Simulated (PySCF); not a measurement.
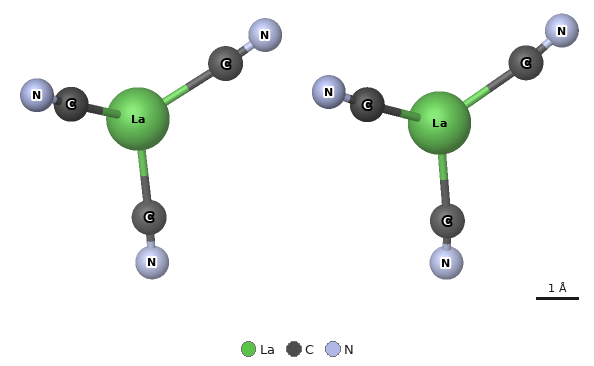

Two geometries of LaC$_{3}$N$_{3}$, drawn at one scale. One is the start of a relaxation, the other its converged end. Style: ball-and-stick. Shown at a tilt.

Computed with RKS PBE0, La def2-SVP with ECP46, C def2-SVP, N def2-SVP; non-relativistic Hamiltonian with scalar-relativistic core potentials; density fitting in PySCF. (symmetry kept (C3v))

> Which of the two is the end point?

The left one is the relaxed one. The start is a saddle point found before, displaced along its imaginary mode. Over 12 geometry steps the energy falls by 0.028 eV. The largest force component goes from 0.19 to 0.0042 eV/Å. The forces were under the threshold at step 4 (counted from 0), but the run went on from there. The largest move after the best rigid fit is that of the La atom, 0.23 Å. Largest moves by element: La 0.23 Å, N 0.16 Å, C 0.09 Å. Near-neighbour distances that change, for instance: C–La 2.518 → 2.482 Å. Bond angles that change, for instance: La–C–N 168.6° → 174.5°, C–La–C 117.9° → 115.4°.

Time and hardware: the PySCF run behind this (7 atoms in its input) took 3.7 min on 2 threads of Intel Xeon at 2.5 GHz (Skylake/Cascade Lake). The host was shared, so the time is rough.
